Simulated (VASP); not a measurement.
**O: density, localisation and related maps**

```cif
data_structure
_symmetry_space_group_name_H-M 'P 1'
_symmetry_Int_Tables_number 1
_cell_length_a 3.2073
_cell_length_b 3.2073
_cell_length_c 3.2073
_cell_angle_alpha 90.000
_cell_angle_beta 90.000
_cell_angle_gamma 90.000
_cell_volume 32.99
loop_
_atom_site_label
_atom_site_type_symbol
_atom_site_fract_x
_atom_site_fract_y
_atom_site_fract_z
_atom_site_occupancy
O1 O 0.00000 0.00000 0.00000 1
O2 O 0.50000 0.50000 0.00000 1
O3 O 0.50000 0.00000 0.50000 1
O4 O 0.00000 0.50000 0.50000 1
```

Space group Fm-3m; a generated structure, not necessarily the stable one; computed pressure about −10 GPa in this cell.

Level of theory: VASP Kohn-Sham DFT of a periodic cell, r2SCAN, VASP PAW PBE potentials, recommended (VASP 6.6.1).

Core electrons are frozen (PAW), and the valence fields are smoothed inside the atomic spheres.

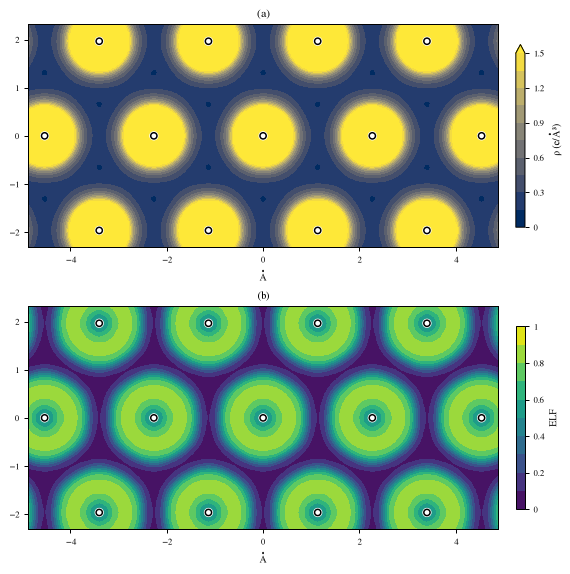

Figure 1. (a) valence pseudo-density; (b) ELF on the (111) plane of the conventional cell. Circles mark the nuclei in the plane (O).

**Describe what can be read from this map.**

The section cuts through O sites.
O–O (2.27 Å): ρ at the midpoint is about 0.24 e/Å³; the ELF is about 0.10 at the midpoint: no shared electron pair shows on this line.
Between the atoms the lowest density in this plane is 0.15 e/Å³.

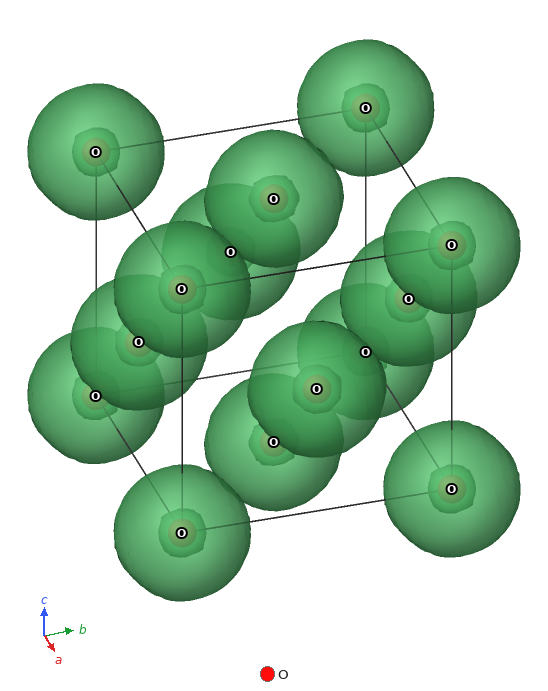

Figure 2. Isosurface of the electron localisation function at 0.7 (green), seen at an oblique angle. Core shells and regions of very low density are left out.

**Where are the electrons localised?**

At this value the surface marks out four regions wrapped around O (the valence shell of each), counted in one cell of 4 atoms. Any copies at cell faces, edges or corners count once.

Cost: the r2SCAN single point behind this took 42 s on one MPI rank of Intel Xeon Platinum 8488C (Sapphire Rapids). Command: `mpirun -np 1 vasp_std > vasp.out`. The host was shared, so the time is rough.
